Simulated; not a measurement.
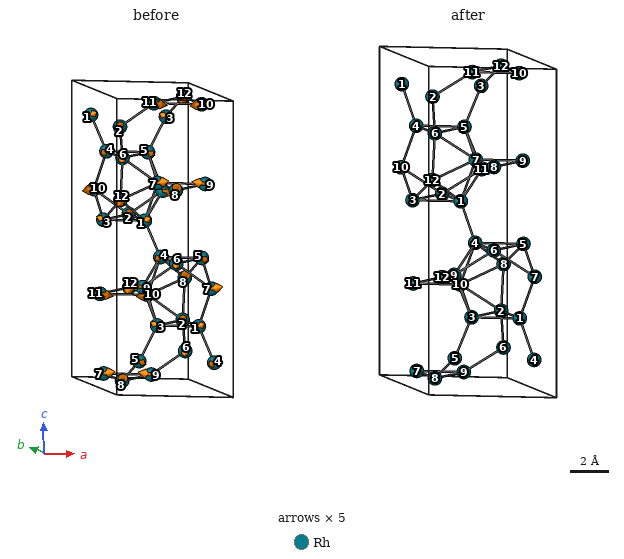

The structure of solid Rh (built on the alpha-boron_166 type) (coarse preliminary run) before (left) and after (right) a relaxation, at one scale. The orange arrows give the displacements (the part carried along by the change of the cell is left out), 5 times their true length.

A ball-and-stick model of the conventional cell (3 times the calculation's cell), seen slightly off an axis. Lengths and directions refer to the drawn axes.

Case: alpha-boron type (R-3m, No. 166).

All numbers below come from DFT PBE, scalar-relativistic, plane waves, PAW.

Input file:
```yaml
crystal:
  lattice:
    - [3.1002238634, 1.7899150821, 5.2871284791]
    - [-3.1002238634, 1.7899150821, 5.2871284791]
    - [0.0, -3.5798301641, 5.2871284791]
  atoms:
    - { symbol: Rh, position: [0.01019, 0.65361, 0.01019] }
    - { symbol: Rh, position: [0.01019, 0.01019, 0.65361] }
    - { symbol: Rh, position: [0.65361, 0.01019, 0.01019] }
    - { symbol: Rh, position: [0.98981, 0.34639, 0.98981] }
    - { symbol: Rh, position: [0.34639, 0.98981, 0.98981] }
    - { symbol: Rh, position: [0.98981, 0.98981, 0.34639] }
    - { symbol: Rh, position: [0.22118, 0.6306, 0.22118] }
    - { symbol: Rh, position: [0.22118, 0.22118, 0.6306] }
    - { symbol: Rh, position: [0.6306, 0.22118, 0.22118] }
    - { symbol: Rh, position: [0.77882, 0.3694, 0.77882] }
    - { symbol: Rh, position: [0.3694, 0.77882, 0.77882] }
    - { symbol: Rh, position: [0.77882, 0.77882, 0.3694] }
basis:
  ecutwfc: 420
kpoints:
  mp_grid: { grid: [3, 3, 3] }
hamiltonian:
  xc: pbe
scf:
  occupations: { method: gaussian, width: 0.1 }
  lower_state_search: "off"
output:
  forces: true
  stress: true
  eigenvalues: true
relax:
  adjacent_minimum: "off"
  f_tol: 0.04
  max_steps: 70
  cell: { stress_tol: 0.4 }
```

**Describe what moved and what it gained.**

Over 5 accepted moves (7 points after the start) the energy falls by 18.703 eV per cell of the calculation. Largest force component: 10 eV/Å at the start, 0.015 eV/Å at the end. The pressure goes from 108.54 to 0.06 GPa. At 2 points the geometry stayed and the basis and grid were re-selected for the new cell (energy shift of 0.138 eV per cell of the calculation at most each time). The largest moves relative to the cell, 0.16 Å, are those of Rh7, Rh8, Rh9, Rh10, Rh11 and Rh12. Rh11 goes roughly along [2 1 0]. The drawn cell changes as follows: a = b 6.200 → 6.789 Å (+9.5 %), c 15.861 → 17.582 Å (+10.8 %); the volume changes by +32.9 %. Near-neighbour distances that change, for instance: Rh7–Rh11 2.251 → 2.643 Å, Rh1–Rh2 2.211 → 2.566 Å, Rh1–Rh11 2.278 → 2.572 Å, Rh1–Rh7 2.270 → 2.535 Å. Bond angles that change, for instance: Rh11–Rh1–Rh12 107.0° → 112.8°, Rh2–Rh1–Rh4 115.0° → 110.8°, Rh4–Rh1–Rh7 129.2° → 132.7°. The space group stays R-3m (No. 166). The run took roughly 2.1 core-minutes on a shared host.
